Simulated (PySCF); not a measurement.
## C3H7BrGe: NMR shielding calculation

System: C3H7BrGe, SMILES [Br][GeH2][CH]1CC1.
Method: GIAO B97-2/aug-pcSseg-1 NMR shielding, non-relativistic, IEF-PCM water (PySCF 2.14.0).

The geometry comes from this level: GFN2-xTB. It belongs to a series of runs on one base structure; here: solvent water; B97-2/aug-pcSseg-1. Figures and captions count atoms from 1; the log counts them from 0 in places.

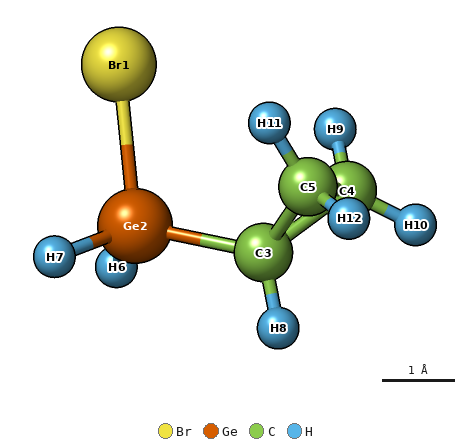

Figure 1. The input geometry (ball-and-stick view, seen at a tilt; atoms are numbered from 1 in the order of the input). Sticks mark near contacts. Bond lengths as drawn: Br–Ge 2.28 Å, C–C 1.49 to 1.50 Å, C–Ge 1.96 Å, C–H 1.08 Å and Ge–H 1.51 to 1.52 Å.

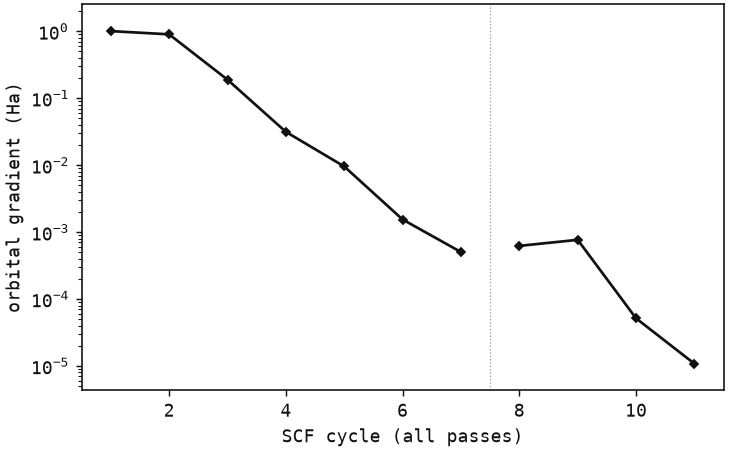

Figure 2. Convergence of the self-consistent field: orbital gradient against the SCF cycle. The dotted line marks the change from a coarse to the final integration grid. The first 7 cycles use a coarse grid, the final grid takes over at cycle 8, and the field converges after 11 cycles in all.

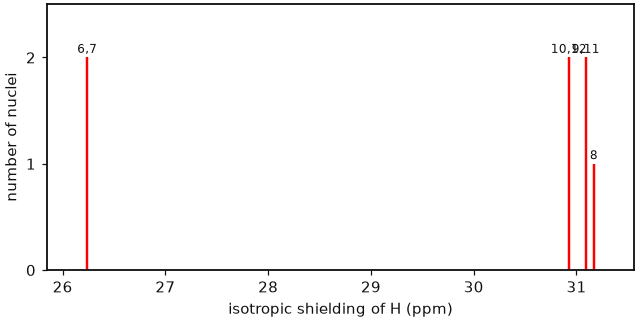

Figure 3. Isotropic shieldings of the hydrogen nuclei in this fixed geometry, labelled by atom number; shielding grows to the right, so chemical shift grows to the left. The least shielded is H6 (26.2 ppm), the most shielded H8 (31.2 ppm).

The input and output of the run follow.

### Input
```
{"job": {"kind": "nmr", "xc": "B97-2", "basis": "aug-pcSseg-1", "solvent": "water", "pop": false}, "charge": 0, "multiplicity": 1}
Br     1.941421     0.942507     1.795779
Ge     1.713511    -0.048420    -0.239849
C     -0.200606    -0.309976    -0.586292
C     -1.154344    -0.610780     0.535127
C     -1.202359     0.717476    -0.139339
H      2.517955    -1.329537    -0.157467
H      2.394997     0.883068    -1.221267
H     -0.406014    -0.796933    -1.531873
H     -0.772098    -0.645770     1.547153
H     -1.949298    -1.317644     0.348601
H     -0.850830     1.575896     0.418652
H     -2.031137     0.939425    -0.795250
```

The first line tells a small driver script what to run in PySCF; the rest is the geometry in Å.

Launched with:
```bash
OMP_NUM_THREADS=1 python <driver script> task.json out
```

### Output
```
coarse grid: 47592 points
cycle   1  E = -4770.3221802432  dE = -1.343e+00  |g| = 1.006e+00  |ddm| = 5.393e+00
cycle   2  E = -4770.2921236631  dE =  3.006e-02  |g| = 8.997e-01  |ddm| = 1.775e+00
cycle   3  E = -4770.3831363367  dE = -9.101e-02  |g| = 1.890e-01  |ddm| = 1.269e+00
cycle   4  E = -4770.3881772520  dE = -5.041e-03  |g| = 3.144e-02  |ddm| = 2.389e-01
cycle   5  E = -4770.3882986148  dE = -1.214e-04  |g| = 9.551e-03  |ddm| = 5.141e-02
cycle   6  E = -4770.3883200269  dE = -2.141e-05  |g| = 1.542e-03  |ddm| = 1.520e-02
cycle   7  E = -4770.3883203420  dE = -3.151e-07  |g| = 5.035e-04  |ddm| = 3.426e-03
final grid: 97344 points
cycle   8  E = -4770.3882948393  dE = -1.081e-07  |g| = 6.227e-04  |ddm| = 9.879e-03
cycle   9  E = -4770.3882948101  dE =  2.924e-08  |g| = 7.665e-04  |ddm| = 2.187e-03
cycle  10  E = -4770.3882949077  dE = -9.765e-08  |g| = 5.150e-05  |ddm| = 1.099e-03
cycle  11  E = -4770.3882949082  dE = -4.666e-10  |g| = 1.081e-05  |ddm| = 9.214e-05
converged SCF energy = -4770.3882949082

GIAO shielding tensors (ppm)
atom      isotropic    diamagn.    paramagn.     s11        s22        s33       span
  0 Br    2911.418    3132.019    -220.600   2873.107   2893.615   2967.533     94.427
  1 Ge    1350.571    2752.474   -1401.903   1207.251   1378.505   1465.958    258.707
  2 C      184.348     231.880     -47.532    152.683    171.051    229.309     76.627
  3 C      185.087     252.697     -67.609    157.513    179.036    218.713     61.199
  4 C      185.209     252.846     -67.636    157.735    178.904    218.990     61.256
  5 H       26.231      26.558      -0.326     18.698     21.431     38.565     19.867
  6 H       26.247      26.603      -0.356     18.767     21.420     38.554     19.787
  7 H       31.170      31.929      -0.760     23.015     27.046     43.449     20.435
  8 H       31.074      29.104       1.971     23.250     31.241     38.732     15.482
  9 H       30.925      31.244      -0.319     24.556     25.905     42.315     17.759
 10 H       31.107      29.141       1.966     23.314     31.268     38.739     15.424
 11 H       30.927      31.441      -0.514     24.561     25.900     42.319     17.758
```

### Key numbers

| quantity | value |
| --- | --- |
| outcome | converged |
| total energy | −4770.388295 hartree |
| HOMO | −7.84 eV |
| LUMO | −0.41 eV |
| dipole moment | 3.14 D |
| isotropic shielding, Br | 2911.4 ppm |
| isotropic shielding, Ge | 1350.6 ppm |
| isotropic shielding, C | 184.3 to 185.2 ppm |
| isotropic shielding, H | 26.2 to 31.2 ppm |
| hardware | 1 CPU thread, shared host |
| wall time | 37 s |
| peak memory | 1.1 GiB |

### Remarks

Settings chosen away from the usual ones: solvent water; B97-2/aug-pcSseg-1. Spin–orbit coupling is left out, which matters for the heavy atoms.

Hardware: one thread of Arm Neoverse V2. The machine was shared with other jobs.
